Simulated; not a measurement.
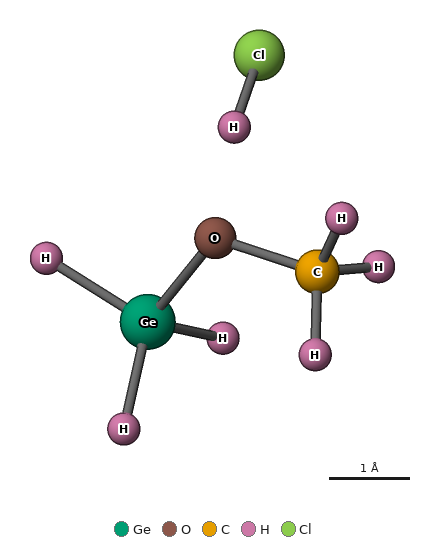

*The structure as given in the input (ball-and-stick view, seen at a tilt). Sticks mark near contacts.*

## CH7ClGeO: nudged elastic band

- system: CH7ClGeO
- method: UKS PBE-D4/def2-SVP

It belongs to a series of runs on one base structure; here: band between the two ends.

Input:
```yaml
crystal:
  periodic: [false, false, false]
  atoms:
    - { symbol: Ge, position_ang: [-0.431943, -0.42432, 1.384903] }
    - { symbol: O, position_ang: [0.677953, -0.109909, -0.044992] }
    - { symbol: C, position_ang: [0.215204, -0.497303, -1.336519] }
    - { symbol: H, position_ang: [-1.806805, 0.231257, 1.102586] }
    - { symbol: H, position_ang: [-0.558599, -1.966532, 1.498017] }
    - { symbol: H, position_ang: [0.324063, 0.204168, 2.569918] }
    - { symbol: H, position_ang: [0.779452, 1.523507, -0.059274] }
    - { symbol: Cl, position_ang: [0.482588, 2.837619, -0.02558] }
    - { symbol: H, position_ang: [-0.084475, -1.569229, -1.361192] }
    - { symbol: H, position_ang: [-0.645219, 0.125655, -1.672665] }
    - { symbol: H, position_ang: [1.047683, -0.354918, -2.0551] }
magnetization:
  spin_polarized: true
basis:
  gaussian: { orbitals: def2-SVP }
hamiltonian:
  xc: pbe
  dispersion: d4
neb:
  order_check: false
  images: 7
  f_tol: 0.03
  max_iterations: 60
  final_atoms:
    - { symbol: Ge, position_ang: [-0.86218272, 0.2977802, 1.74689346] }
    - { symbol: O, position_ang: [1.24331485, -0.16841723, -0.43702762] }
    - { symbol: C, position_ang: [0.62264846, -0.61810994, -1.62570545] }
    - { symbol: H, position_ang: [-1.94509684, 0.67397662, 2.79200228] }
    - { symbol: H, position_ang: [-1.37925536, -0.79776595, 0.7910376] }
    - { symbol: H, position_ang: [0.48308358, -0.02555599, 2.4255688] }
    - { symbol: H, position_ang: [1.0810927, 0.79568712, -0.37665073] }
    - { symbol: Cl, position_ang: [-0.59978648, 2.14661469, 0.56500628] }
    - { symbol: H, position_ang: [0.71318659, -1.7228225, -1.65872143] }
    - { symbol: H, position_ang: [-0.46414165, -0.36569036, -1.67515031] }
    - { symbol: H, position_ang: [1.10703887, -0.21570167, -2.54715089] }
  initial_path:
    images:
      - { positions_ang: [[-0.431943, -0.42432, 1.384903], [0.677953, -0.109909, -0.044992], [0.215204, -0.497303, -1.336519], [-1.806805, 0.231257, 1.102586], [-0.558599, -1.966532, 1.498017], [0.324063, 0.204168, 2.569918], [0.779452, 1.523507, -0.059274], [0.482588, 2.837619, -0.02558], [-0.084475, -1.569229, -1.361192], [-0.645219, 0.125655, -1.672665], [1.047683, -0.354918, -2.0551]] }
      - { positions_ang: [[-0.47039357, -0.29912236, 1.40481419], [0.70004801, -0.08963118, -0.09358665], [0.28761444, -0.53775078, -1.36826267], [-1.74348418, 0.35735037, 1.44142719], [-0.77120686, -1.71851871, 1.31177038], [0.40251188, 0.07081912, 2.48448374], [0.74286665, 1.44991781, -0.1248675], [0.2801079, 2.74308988, 0.10030084], [0.07798, -1.61183341, -1.34917456], [-0.60629733, -0.00853639, -1.71616106], [1.10015506, -0.35578936, -2.09064191]] }
      - { positions_ang: [[-0.50884413, -0.17392472, 1.42472539], [0.72214302, -0.06935336, -0.1421813], [0.36002488, -0.57819857, -1.40000634], [-1.68016336, 0.48344373, 1.78026839], [-0.98381473, -1.47050542, 1.12552376], [0.48096077, -0.06252975, 2.39904948], [0.7062813, 1.37632863, -0.190461], [0.0776278, 2.64856075, 0.22618168], [0.240435, -1.65443781, -1.33715712], [-0.56737567, -0.14272778, -1.75965712], [1.15262712, -0.35666071, -2.12618381]] }
      - { positions_ang: [[-0.5472947, -0.04872708, 1.44463658], [0.74423804, -0.04907553, -0.19077595], [0.43243532, -0.61864635, -1.43175001], [-1.61684255, 0.6095371, 2.11910958], [-1.19642259, -1.22249213, 0.93927714], [0.55940965, -0.19587863, 2.31361522], [0.66969595, 1.30273944, -0.25605451], [-0.1248523, 2.55403163, 0.35206252], [0.40289001, -1.69704222, -1.32513967], [-0.528454, -0.27691917, -1.80315318], [1.20509918, -0.35753207, -2.16172572]] }
      - { positions_ang: [[-0.58574527, 0.07647056, 1.46454777], [0.76633305, -0.02879771, -0.2393706], [0.50484577, -0.65909414, -1.46349368], [-1.55352173, 0.73563047, 2.45795078], [-1.40903045, -0.97447884, 0.75303052], [0.63785853, -0.3292275, 2.22818095], [0.63311059, 1.22915026, -0.32164801], [-0.3273324, 2.4595025, 0.47794335], [0.56534501, -1.73964662, -1.31312223], [-0.48953234, -0.41111056, -1.84664924], [1.25757124, -0.35840343, -2.19726762]] }
      - { positions_ang: [[-0.65485463, 0.13179797, 1.53513419], [0.8855785, -0.06370259, -0.28878485], [0.53429644, -0.64884809, -1.50404662], [-1.65141551, 0.72021701, 2.54146365], [-1.40158668, -0.93030061, 0.76253229], [0.59916479, -0.25330962, 2.27752791], [0.74510612, 1.12078447, -0.33539869], [-0.39544592, 2.38128055, 0.49970909], [0.6023054, -1.73544059, -1.39952203], [-0.48318467, -0.39975551, -1.8037745], [1.21993814, -0.32272799, -2.28473844]] }
      - { positions_ang: [[-0.72396399, 0.18712538, 1.60572061], [1.00482395, -0.09860747, -0.33819911], [0.56374711, -0.63860204, -1.54459956], [-1.74930929, 0.70480355, 2.62497653], [-1.39414291, -0.88612239, 0.77203406], [0.56047106, -0.17739174, 2.32687488], [0.85710165, 1.01241869, -0.34914937], [-0.46355944, 2.3030586, 0.52147482], [0.6392658, -1.73123456, -1.48592183], [-0.47683699, -0.38840046, -1.76089977], [1.18230505, -0.28705255, -2.37220926]] }
      - { positions_ang: [[-0.79307336, 0.24245279, 1.67630704], [1.1240694, -0.13351235, -0.38761336], [0.59319779, -0.62835599, -1.58515251], [-1.84720306, 0.68939008, 2.70848941], [-1.38669913, -0.84194417, 0.78153583], [0.52177732, -0.10147387, 2.37622184], [0.96909717, 0.90405291, -0.36290005], [-0.53167296, 2.22483664, 0.54324055], [0.67622619, -1.72702853, -1.57232163], [-0.47048932, -0.37704541, -1.71802504], [1.14467196, -0.25137711, -2.45968008]] }
      - { positions_ang: [[-0.86218272, 0.2977802, 1.74689346], [1.24331485, -0.16841723, -0.43702762], [0.62264846, -0.61810994, -1.62570545], [-1.94509684, 0.67397662, 2.79200228], [-1.37925536, -0.79776595, 0.7910376], [0.48308358, -0.02555599, 2.4255688], [1.0810927, 0.79568712, -0.37665073], [-0.59978648, 2.14661469, 0.56500628], [0.71318659, -1.7228225, -1.65872143], [-0.46414165, -0.36569036, -1.67515031], [1.10703887, -0.21570167, -2.54715089]] }
```

Machine: 4 threads of Arm Neoverse N1, 16 GiB of memory available, shared host.

Launched with:
```bash
dft run input.yaml --threads 4 --pin off --max-ram 5120MiB --backend cpu --events-out ev --progress --plain --runs-dir out
```

Log:
```
Engine: dft, aarch64-unknown-linux-gnu
Functional definition: PBE
  parameter kappa = 0.804
  parameter beta = 0.06672455060314922
  exchange = pbe_x(kappa = kappa, mu = beta*pi^2/3)
  correlation = pbe_c(beta = beta)
1253 factors; their error is unknown
mean field evaluation 1: about -72202.3721 eV, gradient 3.8e1 eV
mean field evaluation 2: about -72178.6784 eV, gradient 8.5e1 eV
mean field evaluation 4: about -72207.9908 eV, gradient 5.2e0 eV
mean field evaluation 8: about -72208.0923 eV, gradient 8.0e-2 eV
mean field evaluation 16: about -72208.0282 eV, gradient 5.2e-5 eV
mean field -72208.02822941 eV, -2653.5960930714 hartree, gradient 5.2e-5 eV, S^2 0.000000; 0 other end points of the search recorded, 0 dependent functions left out
the calculation of the forces begins
reference -72208.02826505 eV, -2653.5960943810 hartree; 35, 35 occupied and 78, 78 virtual orbitals, 1253 factors
1253 factors; their error is unknown
mean field evaluation 32: about -72208.3967 eV, gradient 7.0e-5 eV
mean field -72208.39667452 eV, -2653.6096331793 hartree, gradient 1.7e-5 eV, S^2 0.000000; 0 other end points of the search recorded, 0 dependent functions left out
[... from here on the field's lines of each further geometry are left out, up to the last ...]
NEB iter   1: max|band force component| = 3.950e0 eV/Å  barrier→ = 1.4274 eV  barrier← = 1.7858 eV  Δτ_max = 0.1983 Å  (262 SCF iters)
NEB iter   2: max|band force component| = 2.121e0 eV/Å  barrier→ = 0.6649 eV  barrier← = 1.0233 eV  Δτ_max = 0.1986 Å  (211 SCF iters)
NEB iter   3: max|band force component| = 2.622e0 eV/Å  barrier→ = 0.5470 eV  barrier← = 0.9054 eV  Δτ_max = 0.1010 Å  (219 SCF iters)
NEB iter   4: max|band force component| = 4.542e-1 eV/Å  barrier→ = 0.5159 eV  barrier← = 0.8743 eV  CI = image 4  Δτ_max = 0.1957 Å  (208 SCF iters)
NEB iter   5: max|band force component| = 5.149e-1 eV/Å  barrier→ = 0.4965 eV  barrier← = 0.8549 eV  CI = image 4  Δτ_max = 0.1000 Å  (205 SCF iters)
NEB iter   6: max|band force component| = 3.491e-1 eV/Å  barrier→ = 0.4727 eV  barrier← = 0.8310 eV  CI = image 4  Δτ_max = 0.1001 Å  (205 SCF iters)
NEB iter   7: max|band force component| = 4.182e-1 eV/Å  barrier→ = 0.4524 eV  barrier← = 0.8108 eV  CI = image 4  Δτ_max = 0.0503 Å  (204 SCF iters)
NEB iter   8: max|band force component| = 1.403e-1 eV/Å  barrier→ = 0.4419 eV  barrier← = 0.8003 eV  CI = image 4  Δτ_max = 0.1004 Å  (207 SCF iters)
NEB iter   9: max|band force component| = 1.391e-1 eV/Å  barrier→ = 0.4247 eV  barrier← = 0.7830 eV  CI = image 4  Δτ_max = 0.1003 Å  (205 SCF iters)
NEB iter  10: max|band force component| = 1.798e-1 eV/Å  barrier→ = 0.4124 eV  barrier← = 0.7708 eV  CI = image 4  Δτ_max = 0.0501 Å  (204 SCF iters)
NEB iter  11: max|band force component| = 1.371e-1 eV/Å  barrier→ = 0.4080 eV  barrier← = 0.7664 eV  CI = image 4  Δτ_max = 0.0503 Å  (208 SCF iters)
NEB iter  12: max|band force component| = 2.232e-1 eV/Å  barrier→ = 0.4049 eV  barrier← = 0.7633 eV  CI = image 4  Δτ_max = 0.0250 Å  (210 SCF iters)
NEB iter  13: max|band force component| = 6.275e-2 eV/Å  barrier→ = 0.4038 eV  barrier← = 0.7622 eV  CI = image 4  Δτ_max = 0.0501 Å  (207 SCF iters)
NEB iter  14: max|band force component| = 7.138e-2 eV/Å  barrier→ = 0.4025 eV  barrier← = 0.7609 eV  CI = image 4  Δτ_max = 0.0251 Å  (209 SCF iters)
NEB iter  15: max|band force component| = 1.188e-1 eV/Å  barrier→ = 0.4019 eV  barrier← = 0.7603 eV  CI = image 4  Δτ_max = 0.0125 Å  (196 SCF iters)
NEB iter  16: max|band force component| = 3.789e-2 eV/Å  barrier→ = 0.4018 eV  barrier← = 0.7601 eV  CI = image 4  Δτ_max = 0.0196 Å  (185 SCF iters)
the calculation of the forces begins
reference -72208.36713281 eV, -2653.6085475416 hartree; 35, 35 occupied and 78, 78 virtual orbitals, 1253 factors
1253 factors; their error is unknown
mean field evaluation 1056: about -72207.6184 eV, gradient 4.3e-4 eV
mean field -72207.61836102 eV, -2653.5810306858 hartree, gradient 1.1e-5 eV, S^2 0.000000; 1 other end points of the search recorded, 0 dependent functions left out
the calculation of the forces begins
reference -72207.61839771 eV, -2653.5810320341 hartree; 35, 35 occupied and 78, 78 virtual orbitals, 1253 factors
NEB iter  17: max|band force component| = 2.243e-2 eV/Å  barrier→ = 0.4016 eV  barrier← = 0.7600 eV  CI = image 4  Δτ_max = 0.0000 Å  (404 SCF iters)
```

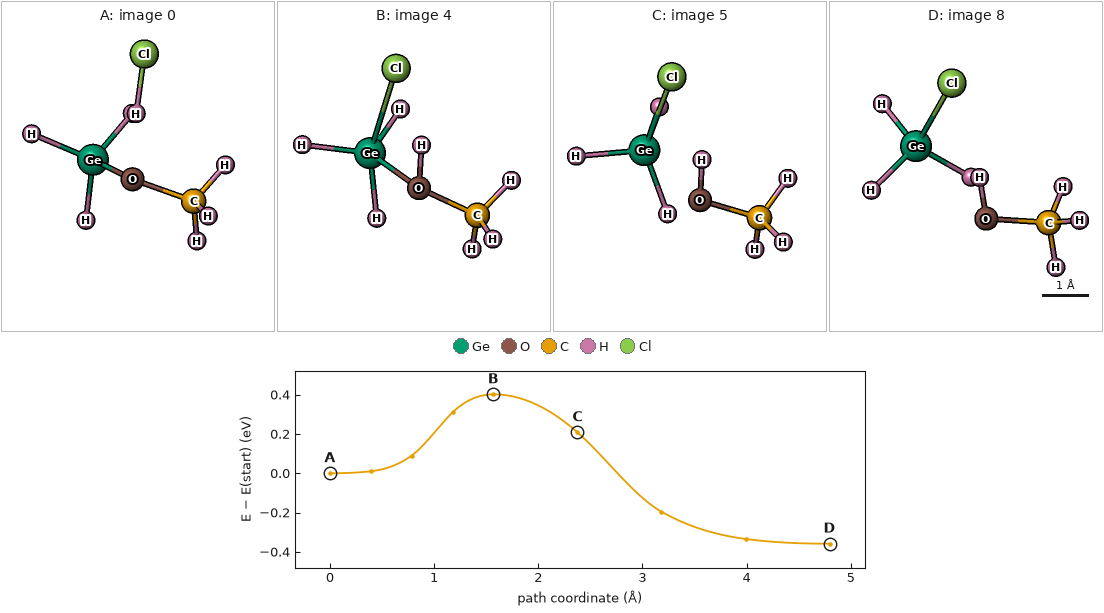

*Images of the last band (counted from 0; ball-and-stick, seen at a tilt) above the energy along the path; the line is a cubic interpolation that uses the forces.*

The highest image is number 4, 0.402 eV above the start and 0.760 eV above the end (the climbing image); the end lies 0.358 eV below the start. The path is 4.80 Å long. The band converged in 17 iterations.

```
Total energy: -72207.83805238 eV, -2653.5891041944 hartree
Atom 0 at    -0.406591    -0.026664     1.421178 Å, force    -0.000980    -0.004727    -0.006238 eV/Å
Atom 1 at     0.753975     0.028919    -0.262541 Å, force     0.002651    -0.006967     0.006645 eV/Å
Atom 2 at     0.254267    -0.535239    -1.483037 Å, force    -0.003615     0.001183     0.000972 eV/Å
Atom 3 at    -1.876943     0.448708     1.368498 Å, force     0.001504     0.000164    -0.000213 eV/Å
Atom 4 at    -0.466924    -1.582481     1.178913 Å, force    -0.000595     0.001466     0.003553 eV/Å
Atom 5 at     0.425474     0.205242     2.696579 Å, force    -0.000503     0.000746     0.000357 eV/Å
Atom 6 at     0.774663     1.086389    -0.258577 Å, force     0.000343     0.004507    -0.003139 eV/Å
Atom 7 at     0.144188     2.449046     0.721757 Å, force     0.001058     0.000549    -0.001056 eV/Å
Atom 8 at    -0.103322    -1.561450    -1.270095 Å, force     0.001574     0.000300    -0.001155 eV/Å
Atom 9 at    -0.579306     0.073206    -1.893131 Å, force    -0.001379    -0.000694    -0.000102 eV/Å
Atom 10 at     1.080420    -0.585679    -2.219441 Å, force    -0.000058     0.003474     0.000375 eV/Å
Dipole moment:    -0.076396    -0.708914    -0.401198 e Å
this run last wrote the band of iteration 17 to [file]
```

The last band as extended XYZ (Å, eV, eV/Å):
```
11
Properties=species:S:1:pos:R:3:forces:R:3 image=0 energy=-72208.23966
Ge   -0.4319   -0.4243    1.3849    0.0068  -0.0024   0.0002
O     0.6780   -0.1099   -0.0450   -0.0036   0.0020   0.0029
C     0.2152   -0.4973   -1.3365    0.0015  -0.0001   0.0036
H    -1.8068    0.2313    1.1026    0.0004   0.0011  -0.0031
H    -0.5586   -1.9665    1.4980   -0.0003   0.0007  -0.0003
H     0.3241    0.2042    2.5699   -0.0013   0.0019   0.0021
H     0.7795    1.5235   -0.0593   -0.0028   0.0003  -0.0025
Cl    0.4826    2.8376   -0.0256    0.0026  -0.0032   0.0015
H    -0.0845   -1.5692   -1.3612   -0.0007   0.0051  -0.0047
H    -0.6452    0.1257   -1.6727   -0.0026  -0.0044  -0.0005
H     1.0477   -0.3549   -2.0551    0.0001  -0.0008   0.0008
11
Properties=species:S:1:pos:R:3:forces:R:3 image=1 energy=-72208.22940
Ge   -0.4145   -0.3736    1.3619   -0.0022  -0.0196   0.0017
O     0.6657   -0.0685   -0.0963    0.0026  -0.0034   0.0130
C     0.2324   -0.5431   -1.3672   -0.0054   0.0008   0.0018
H    -1.7742    0.3371    1.1516    0.0007  -0.0151  -0.0091
H    -0.5860   -1.9146    1.4156   -0.0059  -0.0162   0.0148
H     0.4017    0.1859    2.5411   -0.0054  -0.0081  -0.0020
H     0.7047    1.5545   -0.0469    0.0069   0.0169   0.0039
Cl    0.3802    2.8409    0.2071    0.0161   0.0238  -0.0370
H    -0.1019   -1.6039   -1.3177    0.0008   0.0021  -0.0065
H    -0.5989    0.0726   -1.7814   -0.0040   0.0055   0.0145
H     1.0907   -0.4872   -2.0678   -0.0043   0.0133   0.0049
11
Properties=species:S:1:pos:R:3:forces:R:3 image=2 energy=-72208.14939
Ge   -0.4042   -0.2782    1.3512    0.0030  -0.1388  -0.0264
O     0.6680   -0.0210   -0.1513   -0.0331  -0.0542   0.0401
C     0.2456   -0.5572   -1.4039   -0.0122  -0.0018   0.0483
H    -1.7777    0.4207    1.2045    0.0556  -0.0284  -0.0661
H    -0.5554   -1.8179    1.3171   -0.0556  -0.1311   0.0783
H     0.4257    0.2160    2.5509    0.0167  -0.0244  -0.0753
H     0.6661    1.4544   -0.0586   -0.0251   0.2139   0.0835
Cl    0.2942    2.6977    0.4378    0.0821   0.1606  -0.1283
H    -0.1058   -1.6056   -1.2901   -0.0177  -0.0191  -0.0275
H    -0.5697    0.0486   -1.8608   -0.0098   0.0001   0.0264
H     1.1130   -0.5575   -2.0965   -0.0040   0.0231   0.0471
11
Properties=species:S:1:pos:R:3:forces:R:3 image=3 energy=-72207.93002
Ge   -0.4027   -0.1589    1.3786    0.0126  -0.1867  -0.0539
O     0.6971    0.0210   -0.2013   -0.0734  -0.0122   0.0692
C     0.2494   -0.5389   -1.4429   -0.0234   0.0054   0.0610
H    -1.8210    0.4479    1.2799    0.0918  -0.0024  -0.0959
H    -0.5076   -1.7027    1.2318   -0.0466  -0.1629   0.0700
H     0.4261    0.2136    2.6212    0.0309  -0.0014  -0.1039
H     0.6973    1.2508   -0.1311   -0.1031   0.2131   0.1660
Cl    0.2352    2.5428    0.5785    0.1340   0.1268  -0.1846
H    -0.1049   -1.5764   -1.2779   -0.0181  -0.0156  -0.0180
H    -0.5712    0.0671   -1.8849   -0.0102   0.0010   0.0150
H     1.1022   -0.5663   -2.1519    0.0056   0.0350   0.0751
11
Properties=species:S:1:pos:R:3:forces:R:3 image=4 energy=-72207.83802
Ge   -0.4066   -0.0267    1.4212   -0.0010  -0.0047  -0.0062
O     0.7540    0.0289   -0.2625    0.0027  -0.0070   0.0066
C     0.2543   -0.5352   -1.4830   -0.0036   0.0012   0.0010
H    -1.8769    0.4487    1.3685    0.0015   0.0002  -0.0002
H    -0.4669   -1.5825    1.1789   -0.0006   0.0015   0.0036
H     0.4255    0.2052    2.6966   -0.0005   0.0007   0.0004
H     0.7747    1.0864   -0.2586    0.0003   0.0045  -0.0031
Cl    0.1442    2.4490    0.7218    0.0011   0.0005  -0.0011
H    -0.1033   -1.5615   -1.2701    0.0016   0.0003  -0.0012
H    -0.5793    0.0732   -1.8931   -0.0014  -0.0007  -0.0001
H     1.0804   -0.5857   -2.2194   -0.0001   0.0035   0.0004
11
Properties=species:S:1:pos:R:3:forces:R:3 image=5 energy=-72208.03111
Ge   -0.5148    0.1282    1.5411   -0.0733   0.0962   0.0603
O     1.0007   -0.0026   -0.3922    0.1607  -0.0492  -0.0650
C     0.3403   -0.5422   -1.5267    0.0410  -0.0022  -0.0426
H    -2.0162    0.4234    1.7895   -0.0809   0.0011   0.2428
H    -0.5091   -1.3400    0.9958   -0.0523   0.1483  -0.1056
H     0.4070    0.1912    2.7778   -0.0201  -0.0187   0.0502
H     0.9549    0.9858   -0.4243    0.1179  -0.0484  -0.0960
Cl   -0.1463    2.2783    0.7279   -0.1476  -0.1076   0.0135
H    -0.0319   -1.5551   -1.2636    0.0346   0.0114   0.0014
H    -0.5324    0.0717   -1.8485    0.0409   0.0061   0.0234
H     1.0477   -0.6387   -2.3768   -0.0209  -0.0370  -0.0825
11
Properties=species:S:1:pos:R:3:forces:R:3 image=6 energy=-72208.43516
Ge   -0.6750    0.2028    1.6957   -0.0767   0.0407   0.0659
O     1.2503   -0.0475   -0.5326    0.1188  -0.0497  -0.0542
C     0.4440   -0.5588   -1.5763    0.0542   0.0110  -0.0093
H    -2.1071    0.3984    2.2434   -0.0398   0.0005   0.2014
H    -0.6483   -1.0785    0.8372   -0.0740   0.1189  -0.0782
H     0.4119    0.1987    2.7911   -0.0017  -0.0088   0.0066
H     1.0915    0.9175   -0.4832    0.0611  -0.0279  -0.0292
Cl   -0.4093    2.1345    0.6225   -0.0968  -0.0680  -0.0393
H     0.0885   -1.5747   -1.2941    0.0381  -0.0105  -0.0220
H    -0.4614    0.0614   -1.7756    0.0368   0.0045   0.0277
H     1.0148   -0.6537   -2.5278   -0.0201  -0.0108  -0.0694
11
Properties=species:S:1:pos:R:3:forces:R:3 image=7 energy=-72208.57388
Ge   -0.7935    0.2453    1.7201   -0.0144   0.0157  -0.0008
O     1.2940   -0.1195   -0.4787    0.0014  -0.0224   0.0019
C     0.5436   -0.5777   -1.5887    0.0124  -0.0019   0.0059
H    -2.0332    0.5114    2.6128    0.0104   0.0047   0.0402
H    -1.0595   -0.9390    0.7701   -0.0376   0.0116  -0.0026
H     0.4909    0.1116    2.5638    0.0085  -0.0102  -0.0224
H     1.1825    0.8515   -0.4414    0.0055   0.0072   0.0032
Cl   -0.6162    2.1000    0.5307   -0.0161  -0.0024  -0.0126
H     0.3230   -1.6548   -1.4363    0.0223  -0.0070  -0.0142
H    -0.4304   -0.0463   -1.7002   -0.0002  -0.0113   0.0081
H     1.0986   -0.4824   -2.5520    0.0077   0.0161  -0.0066
11
Properties=species:S:1:pos:R:3:forces:R:3 image=8 energy=-72208.59804
Ge   -0.8622    0.2978    1.7469   -0.0016   0.0006  -0.0025
O     1.2433   -0.1684   -0.4370    0.0013   0.0037  -0.0019
C     0.6226   -0.6181   -1.6257   -0.0009   0.0000   0.0002
H    -1.9451    0.6740    2.7920    0.0003  -0.0002  -0.0006
H    -1.3793   -0.7978    0.7910    0.0002   0.0002   0.0013
H     0.4831   -0.0256    2.4256    0.0011   0.0006   0.0006
H     1.0811    0.7957   -0.3767    0.0029  -0.0048   0.0024
Cl   -0.5998    2.1466    0.5650   -0.0015  -0.0012  -0.0004
H     0.7132   -1.7228   -1.6587    0.0001  -0.0007  -0.0005
H    -0.4641   -0.3657   -1.6751   -0.0013   0.0013   0.0000
H     1.1070   -0.2157   -2.5472   -0.0006   0.0005   0.0013
```

Key numbers:

- outcome: converged
- highest image above the start: 0.402 eV
- highest image above the end: 0.760 eV
- wall time: 6.7 min (CPU time 25 min)
- peak memory: 0.2 GiB

Remarks:

Whether the highest image is a saddle point, and of what order, was not checked.
